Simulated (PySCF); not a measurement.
# C₂H₅BrS₂Si: NMR shifts and electronic excitations at several levels of theory, part 2 of 2

PySCF 2.14.0. Atoms count from 0. The steps go on from the part before.

### Step 9. Shielding tensors: PBE0/pcSseg-0

Job settings and geometry (Å):

```
{"job": {"kind": "nmr", "xc": "PBE0", "basis": "pcSseg-0", "pop": true}, "charge": 0, "multiplicity": 1}
Br     3.251701    -0.711448     1.056392
Si     1.795947    -0.568732    -0.628038
S      0.474062     1.102033    -0.522420
C     -0.890259     0.134426     0.228257
C     -1.102603    -1.167394    -0.514388
S      0.413316    -2.199481    -0.532328
H      2.624877    -0.496988    -1.856717
H     -1.785381     0.771439     0.159974
H     -0.670266    -0.044275     1.291652
H     -1.421086    -0.980141    -1.550457
H     -1.870843    -1.777951    -0.014251
```

Level: GIAO PBE0/pcSseg-0 NMR shielding, non-relativistic, gas phase.

Standard output:

```text
coarse grid: 49096 points
cycle   1  E = -3734.1581848010  dE = -1.052e+00  |g| = 3.966e-01  |ddm| = 3.788e+00
cycle   2  E = -3734.1477730100  dE =  1.041e-02  |g| = 4.460e-01  |ddm| = 1.880e+00
cycle   3  E = -3734.2146282892  dE = -6.686e-02  |g| = 2.752e-02  |ddm| = 9.284e-01
cycle   4  E = -3734.2147558740  dE = -1.276e-04  |g| = 9.988e-03  |ddm| = 4.492e-02
cycle   5  E = -3734.2147784394  dE = -2.257e-05  |g| = 3.396e-03  |ddm| = 1.754e-02
cycle   6  E = -3734.2147820721  dE = -3.633e-06  |g| = 4.802e-04  |ddm| = 7.763e-03
final grid: 97768 points
cycle   7  E = -3734.2147966318  dE = -2.982e-08  |g| = 5.277e-04  |ddm| = 2.567e-03
cycle   8  E = -3734.2147965844  dE =  4.745e-08  |g| = 6.745e-04  |ddm| = 2.093e-03
cycle   9  E = -3734.2147967165  dE = -1.321e-07  |g| = 5.060e-05  |ddm| = 1.119e-03
cycle  10  E = -3734.2147967172  dE = -7.385e-10  |g| = 8.576e-06  |ddm| = 1.066e-04
converged SCF energy = -3734.2147967172

GIAO shielding tensors (ppm)
atom      isotropic    diamagn.    paramagn.     s11        s22        s33       span
  0 Br    2485.168    3117.558    -632.390   2301.426   2510.725   2643.353    341.927
  1 Si     275.545     876.732    -601.187    174.344    310.776    341.513    167.169
  2 S      618.172    1053.460    -435.288    521.195    616.530    716.792    195.597
  3 C      153.148     250.610     -97.461    115.158    167.439    176.848     61.690
  4 C      151.242     249.728     -98.486    111.388    167.138    175.199     63.810
  5 S      623.086    1053.459    -430.373    480.473    622.370    766.414    285.941
  6 H       26.153      26.747      -0.594     20.423     23.899     34.137     13.714
  7 H       29.819      30.431      -0.612     22.397     27.707     39.353     16.956
  8 H       30.517      28.763       1.754     24.938     27.915     38.699     13.761
  9 H       30.693      29.726       0.967     23.855     28.223     40.002     16.147
 10 H       29.747      30.018      -0.271     22.380     27.590     39.270     16.890
```

It took 8.1 s on 1 thread of Arm Neoverse V2, shared host; peak memory 0.65 GiB.

Key values: δ C3 41.3, Br0 74, Si1 73.0, S2 -105, H6 6.68, H8 2.70 ppm (means over like atoms).

### Step 10. TDDFT and polarisability: HF/def2-SVPD

The job, as its differences from that of step 9:

```diff
@@ -1,2 +1,2 @@
-{"job": {"kind": "nmr", "xc": "PBE0", "basis": "pcSseg-0", "pop": true}, "charge": 0, "multiplicity": 1}
+{"job": {"kind": "uv", "xc": "HF", "basis": "def2-SVPD", "ip": true}, "charge": 0, "multiplicity": 1}
 Br     3.251701    -0.711448     1.056392
```

Method: TDDFT HF/def2-SVPD, vertical, gas phase, core orbitals frozen in the response.

Standard output:

```text
final grid: 97768 points
cycle   1  E = -3734.3597637347  dE = -8.023e-02  |g| = 5.257e-01  |ddm| = 4.222e+00
cycle   2  E = -3734.4402363690  dE = -8.047e-02  |g| = 3.020e-01  |ddm| = 1.572e+00
cycle   3  E = -3734.4660573665  dE = -2.582e-02  |g| = 5.682e-02  |ddm| = 6.125e-01
cycle   4  E = -3734.4678439144  dE = -1.787e-03  |g| = 1.304e-02  |ddm| = 2.109e-01
cycle   5  E = -3734.4679483657  dE = -1.045e-04  |g| = 4.157e-03  |ddm| = 4.540e-02
cycle   6  E = -3734.4679621698  dE = -1.380e-05  |g| = 1.655e-03  |ddm| = 1.621e-02
cycle   7  E = -3734.4679640697  dE = -1.900e-06  |g| = 4.924e-04  |ddm| = 5.972e-03
cycle   8  E = -3734.4679642452  dE = -1.755e-07  |g| = 1.427e-04  |ddm| = 1.959e-03
cycle   9  E = -3734.4679642584  dE = -1.321e-08  |g| = 3.337e-05  |ddm| = 5.947e-04
cycle  10  E = -3734.4679642592  dE = -8.004e-10  |g| = 1.059e-05  |ddm| = 1.579e-04
converged SCF energy = -3734.4679642592

Static polarisability (au): isotropic 102.132, principal 87.215 99.886 119.294

Singlet excitations
state   eV       nm        f      main configurations
  1   6.1099    202.9   0.00098   H->L 0.33, H->L+9 0.16
  2   6.3232    196.1   0.00429   H-1->L 0.29, H-1->L+9 0.14, H->L+4 0.09
  3   7.2112    171.9   0.01787   H->L+6 0.16, H->L+1 0.12, H-1->L+2 0.09
  4   7.3597    168.5   0.07477   H->L+2 0.25, H-1->L+2 0.12, H->L+10 0.08
  5   7.6691    161.7   0.01945   H->L 0.14, H->L+6 0.14, H->L+3 0.11
  6   7.8739    157.5   0.05452   H-1->L+6 0.10, H-3->L+1 0.10
  7   7.9113    156.7   0.00031   H-3->L+1 0.10, H-2->L 0.09
  8   7.9820    155.3   0.02785   H-2->L 0.12
  9   8.1140    152.8   0.00923   H-2->L+1 0.14
 10   8.2667    150.0   0.14889   H->L+5 0.24, H->L+3 0.15

Triplet excitations (Tamm-Dancoff, eV): 5.5468 5.7145 6.4536 6.5051
Vertical ionisation energy (delta-SCF) = 9.0914 eV
```

Run time: 41 s. Hardware: 1 thread of Arm Neoverse V2, shared host; peak memory 0.85 GiB.

Frontier orbitals and where they lie:

```tsv
orbital	eV	atoms
HOMO−3	-11.39	Br0 75 %, Si1 11 %, H6 6 %
HOMO−2	-11.31	Br0 45 %, S2 21 %, S5 19 %
HOMO−1	-10.34	S2 40 %, S5 26 %, Br0 11 %
HOMO	-10.06	S5 43 %, S2 28 %, Br0 8 %
LUMO	1.93	S2 31 %, S5 28 %, Si1 9 %
LUMO+1	2.09	Br0 57 %, S5 19 %, S2 10 %
LUMO+2	2.30	S2 59 %, Br0 15 %, S5 12 %
```

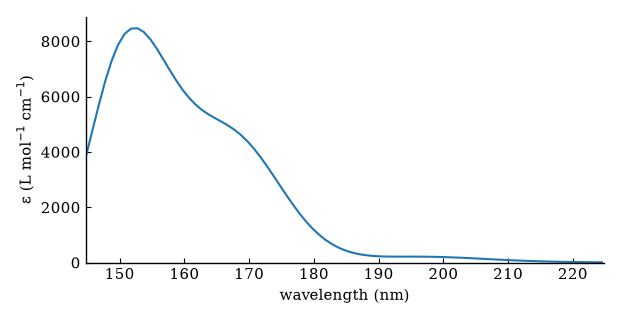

Absorption spectrum: each of the 10 states is a Gaussian band of 0.4 eV half-width at 1/e. Beyond the last state computed it falls off for lack of states.

Ground-state properties from the same run:

```tsv
property	computed
dipole moment (D)	2.85
polarisability (Å³)	15.13
HOMO–LUMO gap (eV)	11.99
−ε(HOMO) (eV)	10.06
```

### Step 11. TDDFT and polarisability: LDA/def2-SVPD

The job, as its differences from that of step 10:

```diff
@@ -1,2 +1,2 @@
-{"job": {"kind": "uv", "xc": "HF", "basis": "def2-SVPD", "ip": true}, "charge": 0, "multiplicity": 1}
+{"job": {"kind": "uv", "xc": "LDA", "basis": "def2-SVPD", "ip": true}, "charge": 0, "multiplicity": 1}
 Br     3.251701    -0.711448     1.056392
```

Method: TDDFT LDA/def2-SVPD, vertical, gas phase, core orbitals frozen in the response.

Standard output:

```text
coarse grid: 49096 points
cycle   1  E = -3730.4773231836  dE = -5.444e-01  |g| = 3.949e-01  |ddm| = 4.840e+00
cycle   2  E = -3730.4259573743  dE =  5.137e-02  |g| = 5.572e-01  |ddm| = 1.455e+00
cycle   3  E = -3730.5082299958  dE = -8.227e-02  |g| = 1.592e-01  |ddm| = 1.063e+00
cycle   4  E = -3730.5159799077  dE = -7.750e-03  |g| = 3.859e-02  |ddm| = 3.477e-01
cycle   5  E = -3730.5164120478  dE = -4.321e-04  |g| = 1.141e-02  |ddm| = 7.940e-02
cycle   6  E = -3730.5164487783  dE = -3.673e-05  |g| = 4.065e-03  |ddm| = 2.425e-02
cycle   7  E = -3730.5164530605  dE = -4.282e-06  |g| = 7.131e-04  |ddm| = 7.092e-03
final grid: 97768 points
cycle   8  E = -3730.5164547697  dE =  2.465e-07  |g| = 1.266e-03  |ddm| = 7.923e-03
cycle   9  E = -3730.5164533154  dE =  1.454e-06  |g| = 2.473e-03  |ddm| = 7.226e-03
cycle  10  E = -3730.5164552780  dE = -1.963e-06  |g| = 1.831e-04  |ddm| = 4.678e-03
cycle  11  E = -3730.5164552866  dE = -8.592e-09  |g| = 1.772e-05  |ddm| = 3.452e-04
cycle  12  E = -3730.5164552867  dE = -7.913e-11  |g| = 4.989e-06  |ddm| = 3.967e-05
converged SCF energy = -3730.5164552867

Static polarisability (au): isotropic 114.897, principal 96.106 112.309 136.276

Singlet excitations
state   eV       nm        f      main configurations
  1   4.5992    269.6   0.00183   H->L 0.99
  2   4.8717    254.5   0.00376   H-1->L 0.98
  3   4.9141    252.3   0.00891   H->L+1 0.92
  4   5.1418    241.1   0.00952   H->L+2 0.68, H-1->L+1 0.25
  5   5.2707    235.2   0.01645   H-1->L+1 0.55, H->L+2 0.22, H-1->L+2 0.17
  6   5.4925    225.7   0.01657   H-1->L+2 0.70, H-2->L 0.15
  7   5.6547    219.3   0.01813   H-2->L 0.78
  8   5.8060    213.5   0.00875   H-3->L 0.80
  9   5.9525    208.3   0.01310   H->L+3 0.84, H->L+4 0.09
 10   6.0411    205.2   0.00975   H-2->L+1 0.85

Triplet excitations (Tamm-Dancoff, eV): 4.3817 4.6567 4.6688 4.8920
Vertical ionisation energy (delta-SCF) = 8.8327 eV
Vertical electron affinity (delta-SCF) = -0.3781 eV
```

It took 1.9 min on 1 thread of Arm Neoverse V2, shared host; peak memory 0.73 GiB.

In short: HOMO -6.21 eV, LUMO -1.72 eV; lowest singlet 4.60 eV.

### Step 12. Ultraviolet spectrum: PBE/def2-SVPD

The job, as its differences from that of step 11:

```diff
@@ -1,2 +1,2 @@
-{"job": {"kind": "uv", "xc": "LDA", "basis": "def2-SVPD", "ip": true}, "charge": 0, "multiplicity": 1}
+{"job": {"kind": "uv", "xc": "PBE", "basis": "def2-SVPD", "ip": true}, "charge": 0, "multiplicity": 1}
 Br     3.251701    -0.711448     1.056392
```

Method: TDDFT PBE/def2-SVPD, vertical, gas phase, core orbitals frozen in the response.

Standard output:

```text
coarse grid: 49096 points
cycle   1  E = -3737.6537730863  dE = -5.478e-01  |g| = 3.561e-01  |ddm| = 4.956e+00
cycle   2  E = -3737.6123204241  dE =  4.145e-02  |g| = 5.020e-01  |ddm| = 1.424e+00
cycle   3  E = -3737.6822653125  dE = -6.994e-02  |g| = 1.355e-01  |ddm| = 1.009e+00
cycle   4  E = -3737.6880674529  dE = -5.802e-03  |g| = 3.349e-02  |ddm| = 3.059e-01
cycle   5  E = -3737.6883958060  dE = -3.284e-04  |g| = 1.023e-02  |ddm| = 7.092e-02
cycle   6  E = -3737.6884263084  dE = -3.050e-05  |g| = 3.558e-03  |ddm| = 2.148e-02
cycle   7  E = -3737.6884294164  dE = -3.108e-06  |g| = 7.316e-04  |ddm| = 6.320e-03
final grid: 97768 points
cycle   8  E = -3737.6884330275  dE =  2.668e-07  |g| = 1.349e-03  |ddm| = 9.251e-03
cycle   9  E = -3737.6884314180  dE =  1.609e-06  |g| = 2.642e-03  |ddm| = 7.506e-03
cycle  10  E = -3737.6884336035  dE = -2.185e-06  |g| = 1.553e-04  |ddm| = 4.800e-03
cycle  11  E = -3737.6884336100  dE = -6.529e-09  |g| = 1.752e-05  |ddm| = 3.084e-04
cycle  12  E = -3737.6884336101  dE = -1.037e-10  |g| = 6.471e-06  |ddm| = 4.228e-05
converged SCF energy = -3737.6884336101

Static polarisability (au): isotropic 113.897, principal 95.130 111.553 135.009

Singlet excitations
state   eV       nm        f      main configurations
  1   4.6584    266.2   0.00186   H->L 1.00
  2   4.9334    251.3   0.00425   H-1->L 0.98
  3   5.0064    247.7   0.00973   H->L+1 0.93
  4   5.2362    236.8   0.00887   H->L+2 0.66, H-1->L+1 0.28
  5   5.3679    231.0   0.01877   H-1->L+1 0.55, H->L+2 0.25, H-1->L+2 0.14
  6   5.5777    222.3   0.01295   H-1->L+2 0.71, H-2->L 0.18
  7   5.7106    217.1   0.01904   H-2->L 0.73, H-3->L 0.09, H-1->L+2 0.08
  8   5.8472    212.0   0.00996   H-3->L 0.77
  9   5.9494    208.4   0.01271   H->L+3 0.90
 10   6.1146    202.8   0.01034   H-2->L+1 0.85

Triplet excitations (Tamm-Dancoff, eV): 4.3915 4.6666 4.7227 4.9339
Vertical ionisation energy (delta-SCF) = 8.6947 eV
Vertical electron affinity (delta-SCF) = -0.5281 eV
```

Run time: 2.9 min. Hardware: 1 thread of Arm Neoverse V2, shared host; peak memory 0.79 GiB.

This run: HOMO -6.11 eV, LUMO -1.55 eV; lowest singlet 4.66 eV.

### Step 13. Run by run: NMR shifts

Shifts (ppm), means over like atoms, with basis size and wall time:

```tsv
run	C3	H6	H8	H7	Br0	Si1	S2	functions	time
PBE0/6-31G*	37.7	6.48	2.87	2.77	107	79.3	-48	124	14 s
PBE0/def2-SVP	38.5	6.64	2.69	2.57	153	53.6	-52	139	15 s
PBE0/def2-TZVP	42.2	6.91	3.10	2.97	204	42.7	-41	251	40 s
PBE0/cc-pVDZ	41.5	6.60	2.89	2.74	160	53.7	-57	134	16 s
PBE0/cc-pVTZ	42.1	6.75	3.13	2.99	197	41.9	-47	275	47 s
PBE0/aug-cc-pVDZ	42.3	7.00	3.21	3.09	204	41.7	-36	208	30 s
PBE0/pcSseg-0	41.3	6.68	2.70	2.58	74	73.0	-105	92	8.1 s
```

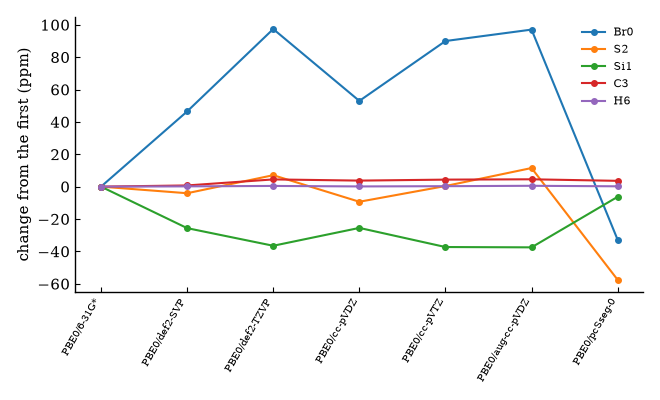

How five of the tabulated atoms move from run to run.

### Step 14. Run by run: electronic excitations

Excitations and ground-state properties, with basis size and wall time:

```tsv
run	lowest singlet (eV)	brightest (eV)	f	gap (eV)	α (Å³)	μ (D)	functions	time
HF/def2-SVPD	6.11	8.27	0.149	11.99	15.13	2.85	199	41 s
LDA/def2-SVPD	4.60	5.65	0.018	4.49	17.03	2.78	199	1.9 min
PBE/def2-SVPD	4.66	5.71	0.019	4.56	16.88	2.72	199	2.9 min
```

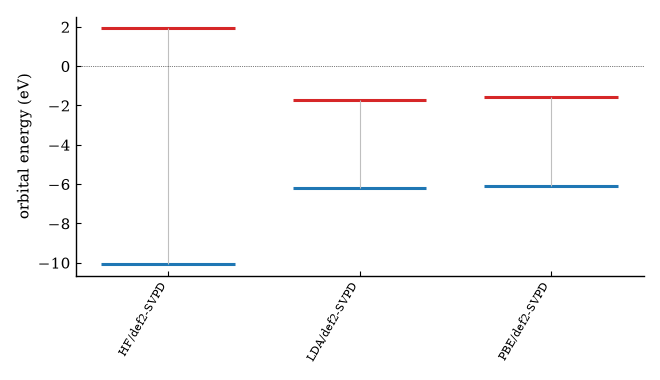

HOMO (blue) and LUMO (red) run by run.

### Step 15. Summary of results

This closing draws on all 2 parts.

| quantity | value |
| --- | --- |
| point group | C1 |
| rotational constants (main isotopes) | 2.12, 0.80, 0.66 GHz |
| ¹³C shifts against TMS (PBE0/6-31G*, means over atoms taken as alike) | 37.7 ppm |
| ¹H shifts against TMS (PBE0/6-31G*, means over atoms taken as alike) | 6.48, 2.87, 2.77 ppm |
| ⁷⁹Br shifts against HBr (PBE0/6-31G*) | 107 ppm |
| ²⁹Si shifts against TMS (PBE0/6-31G*) | 79.3 ppm |
| ³³S shifts against CS2 (PBE0/6-31G*, means over atoms taken as alike) | -48 ppm |
| lowest singlet (HF/def2-SVPD) | 6.11 eV (203 nm), f = 0.001 |
| brightest single state of those computed | state 10, 8.27 eV, f = 0.149 |
| lowest triplet | 5.55 eV |
| range of the shift of Br0 | 74 to 204 ppm |
| range of the lowest singlet | 4.60 to 6.11 eV |

**Reading.** Single values in the summary come from the first run of each kind that ended normally (PBE0/6-31G*; HF/def2-SVPD), which need not be the best level. Relaxing lowered the energy by 0.088 eV in 12 steps; the close pair that moved most is S2–C3, from 1.784 to 1.833 Å. At PBE0/6-31G*: The largest span, 528 ppm, is at Br0, where the paramagnetic term is -649 ppm. The first singlet state (HOMO→LUMO 0.33, HOMO→LUMO+9 0.16) lies at 6.11 eV and is dark; of the 10 states computed, the strongest absorption comes from state 10 at 8.27 eV (the last computed, so partners may be missing). The lowest triplet lies 0.56 eV below the lowest singlet (triplets in Tamm-Dancoff, singlets in full TDDFT). Across the 7 runs the shift of Br0 moves most, between 74 (PBE0/pcSseg-0) and 204 ppm (PBE0/def2-TZVP). Part of that comes from the computed reference. The lowest singlet runs from 4.60 eV (LDA/def2-SVPD) to 6.11 eV (HF/def2-SVPD), while the orbital gap spans 4.49 to 11.99 eV: the excitation energy moves far less from run to run than the orbital gap does. The lowest state need not be the same one in every run. The runs solved for a few states only, so the brightest column depends on that window. Spin-orbit coupling is left out, which matters for shieldings and couplings at and beside the heavy atoms.
